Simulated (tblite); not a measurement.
# Run report: CH7O2SSi2, geometry relaxation (part 1 of 2)

- system: CH7O2SSi2, multiplicity 2
- method: GFN2-xTB geometry optimisation, gas phase (tblite 0.8.0)

It belongs to a series of runs on one base structure; here: H added to acyl C.

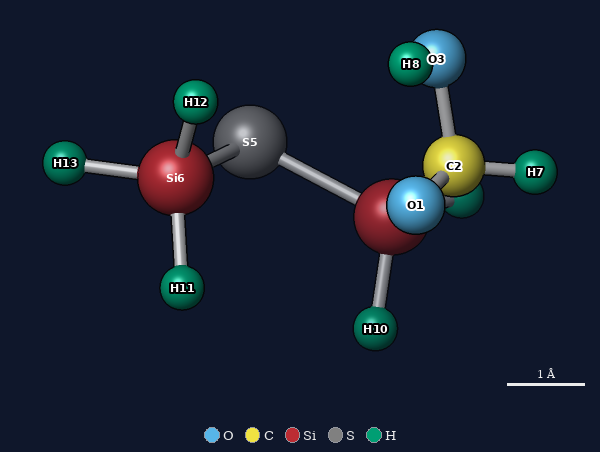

**Figure 1.** The input geometry (ball-and-stick view, seen at a tilt; atoms are numbered from 1 in the order of the input).

## Input file
```
{"job": {"kind": "relax", "xc": "GFN2-xTB", "basis": "xTB"}, "charge": 0, "multiplicity": 2}
O     -0.383600     1.567600     1.285700
C     -1.310400     0.718600     0.859700
O     -1.267100    -0.254500     1.921900
Si    -0.994500    -0.006800    -0.925400
S      0.377700    -1.678200    -0.949100
Si     1.978200    -0.624200    -0.027700
H     -2.356200     1.023300     0.792500
H     -0.628700     0.200800     2.507800
H     -2.273100    -0.544800    -1.463500
H     -0.532700     1.006800    -1.895800
H      2.271200     0.675500    -0.685400
H      1.921800    -0.653800     1.459900
H      3.192900    -1.429900    -0.320000
```

The first line tells a small driver script what to run in tblite; the rest is the geometry in Å.

Run on 1 CPU thread, shared host.

Run as:
```bash
OMP_NUM_THREADS=1 python <driver script> task.json out
```

## The program's output
```
step      E/eV     max force
  0    -558.05189    4.248
  1    -558.43189    1.945
  2    -558.64681    1.022
  3    -558.73308    0.969
  4    -558.81323    0.847
  5    -558.87709    0.692
  6    -558.92772    0.516
  7    -558.94556    0.269
  8    -558.95337    0.261
  9    -558.95918    0.273
 10    -558.96756    0.286
 11    -558.97913    0.334
 12    -558.99407    0.352
 13    -559.00977    0.354
 14    -559.02300    0.379
 15    -559.03306    0.303
 16    -559.04239    0.340
 17    -559.05202    0.356
 18    -559.05974    0.235
 19    -559.06515    0.311
 20    -559.06966    0.356
 21    -559.07674    0.252
 22    -559.09232    0.679
 23    -559.10346    0.568
 24    -559.11963    0.478
 25    -559.13179    0.237
 26    -559.14016    0.754
 27    -559.15732    0.491
 28    -559.16746    0.282
 29    -559.18131    0.252
 30    -559.18750    0.215
 31    -559.20179    0.246
 32    -559.20972    0.340
 33    -559.21640    0.257
 34    -559.22387    0.269
 35    -559.23367    0.274
 36    -559.24774    0.336
 37    -559.26227    0.402
 38    -559.27932    0.370
 39    -559.29437    0.316
 40    -559.30832    0.396
 41    -559.32444    0.445
 42    -559.34347    0.356
 43    -559.35748    0.249
 44    -559.36523    0.190
 45    -559.37021    0.232
 46    -559.37662    0.254
 47    -559.38530    0.210
 48    -559.39342    0.286
 49    -559.40153    0.222
 50    -559.40669    0.205
 51    -559.41040    0.169
 52    -559.41243    0.135
 53    -559.41402    0.107
 54    -559.41565    0.109
 55    -559.41913    0.142
 56    -559.42263    0.157
 57    -559.42523    0.118
 58    -559.42662    0.093
 59    -559.42781    0.097
 60    -559.42912    0.106
 61    -559.43100    0.110
 62    -559.43287    0.095
 63    -559.43439    0.104
 64    -559.43559    0.114
 65    -559.43656    0.093
 66    -559.43742    0.063
 67    -559.43808    0.063
 68    -559.43855    0.051
 69    -559.43888    0.052
 70    -559.43917    0.056
 71    -559.43948    0.050
 72    -559.43992    0.058
 73    -559.44057    0.070
 74    -559.44124    0.073
 75    -559.44166    0.060
 76    -559.44194    0.047
 77    -559.44225    0.053
 78    -559.44268    0.064
 79    -559.44321    0.074
 80    -559.44364    0.058
 81    -559.44388    0.032
 82    -559.44402    0.029
 83    -559.44417    0.040
 84    -559.44438    0.037
 85    -559.44464    0.037
 86    -559.44478    0.030
 87    -559.44487    0.022
 88    -559.44496    0.029
 89    -559.44503    0.024
 90    -559.44509    0.022
 91    -559.44513    0.013
 92    -559.44516    0.013
 93    -559.44518    0.011
 94    -559.44521    0.011
 95    -559.44526    0.019
 96    -559.44532    0.029
 97    -559.44540    0.034
 98    -559.44550    0.029
 99    -559.44556    0.018
100    -559.44560    0.015
101    -559.44563    0.015
102    -559.44566    0.016
103    -559.44571    0.018
104    -559.44579    0.018
105    -559.44586    0.014
106    -559.44589    0.017
107    -559.44592    0.014
108    -559.44594    0.014
109    -559.44604    0.018
110    -559.44609    0.018
111    -559.44620    0.016
112    -559.44624    0.017
113    -559.44635    0.025
114    -559.44645    0.029
115    -559.44657    0.025
116    -559.44671    0.028
117    -559.44678    0.091
118    -559.44748    0.067
119    -559.44109    0.331
120    -559.44829    0.059
121    -559.44903    0.055
122    -559.44908    0.375
123    -559.45187    0.081
124    -559.45445    0.123
125    -559.45059    0.673
126    -559.45730    0.229
127    -559.45836    0.312
128    -559.45894    0.506
129    -559.45934    0.442
130    -559.45970    0.414
131    -559.46068    0.407
132    -559.46131    0.416
133    -559.46206    0.468
134    -559.46253    0.500
135    -559.46302    0.524
136    -559.46362    0.525
137    -559.46422    0.517
138    -559.46508    0.510
139    -559.46636    0.515
140    -559.46796    0.535
141    -559.46955    0.564
142    -559.47099    0.577
143    -559.47225    0.603
144    -559.47373    0.587
145    -559.47626    0.640
146    -559.48210    0.740
147    -559.49579    0.960
148    -559.51536    1.201
149    -559.54508    1.170
150    -559.55379    1.808
151    -559.63169    1.270
152    -559.60975    1.564
153    -559.73259    1.037
154    -559.76474    0.995
155    -559.81599    1.497
156    -559.81196    1.342
157    -559.81881    1.491
158    -559.87637    1.454
159    -559.87145    1.319
160    -559.91903    1.150
161    -559.94586    1.058
162    -559.96769    1.109
163    -560.00807    1.167
164    -560.03206    1.178
165    -560.06680    0.981
166    -560.09907    0.797
167    -560.13830    0.727
168    -560.14114    1.352
169    -560.15596    1.221
170    -560.11785    1.452
171    -560.18079    0.765
172    -560.14967    2.011
173    -560.20317    0.583
174    -560.21293    0.602
175    -560.22909    0.701
176    -560.24754    0.727
177    -560.27172    0.606
178    -560.28048    0.318
179    -560.28056    0.889
180    -560.29235    0.234
181    -560.29867    0.188
182    -560.30545    0.290
183    -560.30858    0.259
184    -560.31154    0.167
185    -560.31401    0.156
186    -560.31760    0.161
187    -560.32018    0.247
188    -560.32348    0.166
189    -560.32694    0.162
190    -560.33052    0.207
191    -560.33285    0.269
192    -560.33577    0.131
193    -560.33960    0.129
194    -560.34206    0.132
195    -560.34629    0.192
196    -560.34974    0.157
197    -560.35423    0.495
198    -560.36045    0.279
199    -560.37012    0.158
200    -560.37250    0.231
201    -560.37766    0.263
202    -560.38189    0.154
203    -560.38740    0.149
204    -560.38892    0.082
205    -560.39025    0.073
206    -560.39137    0.083
207    -560.39219    0.083
208    -560.39288    0.067
209    -560.39346    0.066
210    -560.39420    0.081
211    -560.39521    0.114
212    -560.39647    0.149
213    -560.39778    0.150
214    -560.39887    0.125
215    -560.39981    0.096
216    -560.40058    0.066
217    -560.40110    0.049
218    -560.40152    0.047
219    -560.40191    0.056
220    -560.40238    0.058
221    -560.40294    0.060
222    -560.40348    0.082
223    -560.40399    0.082
224    -560.40443    0.093
225    -560.40478    0.066
226    -560.40529    0.064
227    -560.40604    0.068
228    -560.40675    0.072
229    -560.40732    0.066
230    -560.40776    0.054
231    -560.40815    0.043
232    -560.40851    0.045
233    -560.40874    0.053
234    -560.40902    0.058
235    -560.40922    0.051
236    -560.40947    0.045
237    -560.40966    0.035
238    -560.40980    0.018
239    -560.40986    0.015
240    -560.40990    0.016
241    -560.40993    0.016
242    -560.40997    0.017
243    -560.40999    0.016
244    -560.41002    0.017
245    -560.41003    0.016
246    -560.41005    0.012
247    -560.41006    0.007
```

## Trajectory as extended XYZ (Å, eV, eV/Å), 17 of the 248 frames kept, from step=0 to step=247
```
13
Properties=species:S:1:pos:R:3:forces:R:3 step=0 energy=-558.05189
O    -0.3836    1.5676    1.2857   -1.1500   0.4830  -2.6010
C    -1.3104    0.7186    0.8597    2.0560   0.3690   3.6990
O    -1.2671   -0.2545    1.9219   -0.7560  -0.5970  -0.9880
Si   -0.9945   -0.0068   -0.9254   -0.0920  -0.7590  -1.1380
S     0.3777   -1.6782   -0.9491   -0.8250   0.4210  -0.0480
Si    1.9782   -0.6242   -0.0277    1.9200   0.3260   0.7150
H    -2.3562    1.0233    0.7925   -0.0830   0.4740  -0.2260
H    -0.6287    0.2008    2.5078   -0.1870  -0.6330   0.0890
H    -2.2731   -0.5448   -1.4635    0.3690   0.1160   0.3790
H    -0.5327    1.0068   -1.8958   -0.0010  -0.0460   0.5130
H     2.2712    0.6755   -0.6854   -0.4390  -0.3630   0.2840
H     1.9218   -0.6538    1.4599   -0.3330   0.1540  -0.6300
H     3.1929   -1.4299   -0.3200   -0.4800   0.0550  -0.0490
13
Properties=species:S:1:pos:R:3:forces:R:3 step=15 energy=-559.03306
O    -0.3257    1.6049    0.8940    0.0440  -0.1740   0.1390
C    -1.3059    0.8088    0.9114   -0.0360  -0.0800   0.0010
O    -1.3710   -0.2095    1.8479    0.0580   0.0490   0.0720
Si   -1.0427   -0.0578   -0.9312   -0.0370  -0.0210  -0.1150
S     0.3916   -1.6020   -0.8772    0.0000  -0.0250   0.0300
Si    2.1200   -0.6159    0.0113    0.1030   0.1200   0.1150
H    -2.3328    1.1780    0.8018   -0.1240   0.2540  -0.1080
H    -0.5738   -0.1596    2.3885    0.1390  -0.1170   0.0450
H    -2.2855   -0.6741   -1.3482   -0.0710  -0.0620  -0.0020
H    -0.5731    1.0911   -1.6719   -0.0280   0.0760  -0.1720
H     2.2169    0.7171   -0.5611    0.0400  -0.0470  -0.0530
H     1.8789   -0.5477    1.4472    0.0320  -0.0740   0.0070
H     3.1986   -1.5330   -0.3518   -0.1200   0.1020   0.0420
13
Properties=species:S:1:pos:R:3:forces:R:3 step=31 energy=-559.20179
O    -0.0198    1.2593    0.7013   -0.0170  -0.0510   0.1050
C    -1.2087    0.8199    0.8888    0.1370   0.0370  -0.0290
O    -1.4616   -0.1380    1.8344    0.0040  -0.0190   0.0200
Si   -1.1603   -0.0500   -0.9520    0.0640  -0.0490  -0.0390
S     0.3568   -1.4757   -0.7516    0.1430  -0.1850  -0.0560
Si    2.0854   -0.4517    0.1521   -0.0640   0.0700   0.0260
H    -2.0532    1.5252    0.8725    0.1510  -0.1190   0.0320
H    -0.6477   -0.6337    2.0186   -0.0730   0.1130  -0.0170
H    -2.3400   -0.8307   -1.2473   -0.2360  -0.0430   0.0550
H    -0.9114    1.0769   -1.8129    0.0340   0.1720  -0.1190
H     2.2960    0.8204   -0.4996   -0.0680   0.0490   0.0040
H     1.9514   -0.5048    1.5981   -0.0960   0.0420   0.0320
H     3.1085   -1.4166   -0.2417    0.0220  -0.0180  -0.0150
13
Properties=species:S:1:pos:R:3:forces:R:3 step=46 energy=-559.37662
O     0.3150    1.0433    0.8738   -0.0520  -0.0430  -0.0770
C    -0.9260    0.7455    0.8209   -0.0290   0.0820  -0.1110
O    -1.4649   -0.1908    1.6743    0.1340   0.0260  -0.0010
Si   -1.2086   -0.1450   -1.0376    0.0430  -0.1470  -0.1370
S     0.3629   -1.4769   -0.8808   -0.0120   0.0110   0.0850
Si    1.8987   -0.2468    0.2923   -0.1140  -0.0280  -0.0220
H    -1.6189    1.5872    0.7381   -0.0650  -0.0190   0.0530
H    -0.7538   -0.7645    1.9963   -0.0530   0.0280   0.0020
H    -2.5364   -0.7420   -1.0375    0.1180   0.0850   0.1110
H    -1.0530    0.9640   -1.9686   -0.0280   0.0500   0.0330
H     2.1737    0.9262   -0.5045    0.0180   0.1200  -0.0680
H     1.8305   -0.5233    1.7126    0.0270  -0.2050   0.1480
H     2.9765   -1.1765   -0.1187    0.0150   0.0390  -0.0170
13
Properties=species:S:1:pos:R:3:forces:R:3 step=62 energy=-559.43287
O     0.3953    0.9973    0.8400   -0.0820  -0.0200   0.0290
C    -0.8697    0.7178    0.7625   -0.0340   0.0580   0.0030
O    -1.4251   -0.1555    1.6675   -0.0060   0.0510  -0.0140
Si   -1.1853   -0.1792   -1.0567   -0.0620  -0.0420  -0.0280
S     0.3622   -1.5140   -0.8563    0.0490   0.0200  -0.0090
Si    1.8028   -0.1591    0.3537   -0.0370  -0.0420   0.0230
H    -1.5306    1.5844    0.6770    0.0790  -0.0040   0.0500
H    -0.7419   -0.7532    1.9986    0.0430  -0.0130   0.0050
H    -2.5395   -0.6906   -0.9308    0.0460  -0.0080  -0.0090
H    -1.0692    0.9294   -1.9964    0.0130  -0.0130   0.0130
H     2.1188    0.9818   -0.5181    0.0250  -0.0420  -0.0130
H     1.7111   -0.7631    1.7017    0.0030   0.0070  -0.0950
H     2.9667   -0.9957   -0.0820   -0.0390   0.0500   0.0440
13
Properties=species:S:1:pos:R:3:forces:R:3 step=77 energy=-559.44225
O     0.4157    0.9882    0.8561    0.0040   0.0140   0.0040
C    -0.8614    0.7242    0.7573    0.0190  -0.0210   0.0060
O    -1.4218   -0.1270    1.6852    0.0250  -0.0140   0.0010
Si   -1.1808   -0.1818   -1.0438   -0.0170  -0.0130  -0.0090
S     0.3915   -1.5015   -0.9056    0.0130   0.0130   0.0250
Si    1.7557   -0.1479    0.3534    0.0310  -0.0090   0.0130
H    -1.4856    1.6176    0.6983   -0.0070   0.0000  -0.0260
H    -0.7366   -0.7219    2.0215   -0.0290   0.0180  -0.0090
H    -2.5149   -0.7375   -0.9209    0.0070   0.0100   0.0000
H    -1.0560    0.9111   -1.9985   -0.0300   0.0190   0.0110
H     2.0859    0.9578   -0.5738   -0.0190  -0.0090   0.0000
H     1.6155   -0.8668    1.6489    0.0130  -0.0050  -0.0510
H     2.9884   -0.9140   -0.0175   -0.0100  -0.0040   0.0350
13
Properties=species:S:1:pos:R:3:forces:R:3 step=93 energy=-559.44518
O     0.4400    0.9819    0.8731    0.0030   0.0040  -0.0040
C    -0.8420    0.7261    0.7491    0.0030   0.0010   0.0050
O    -1.4219   -0.1059    1.6841   -0.0010  -0.0010   0.0030
Si   -1.1776   -0.1832   -1.0391   -0.0010   0.0030  -0.0020
S     0.4138   -1.4859   -0.9437    0.0030   0.0020  -0.0080
Si    1.7448   -0.1474    0.3568   -0.0040   0.0020  -0.0100
H    -1.4494    1.6307    0.6811   -0.0080   0.0000  -0.0030
H    -0.7483   -0.7041    2.0349    0.0000  -0.0010   0.0020
H    -2.4988   -0.7629   -0.8973    0.0030   0.0020   0.0100
H    -1.1059    0.9206   -1.9886   -0.0020  -0.0050  -0.0070
H     2.0572    0.9291   -0.6198    0.0050   0.0030   0.0070
H     1.5538   -0.9461    1.6052    0.0020  -0.0040   0.0010
H     3.0299   -0.8525    0.0647   -0.0030  -0.0050   0.0060
```

Run time: the GFN2-xTB geometry optimisation behind this (13 atoms in its input) took 1.4 s on one thread of AMD EPYC 9R45, with a peak memory of 0.18 GiB. The machine was shared with other jobs, which can slow a run.
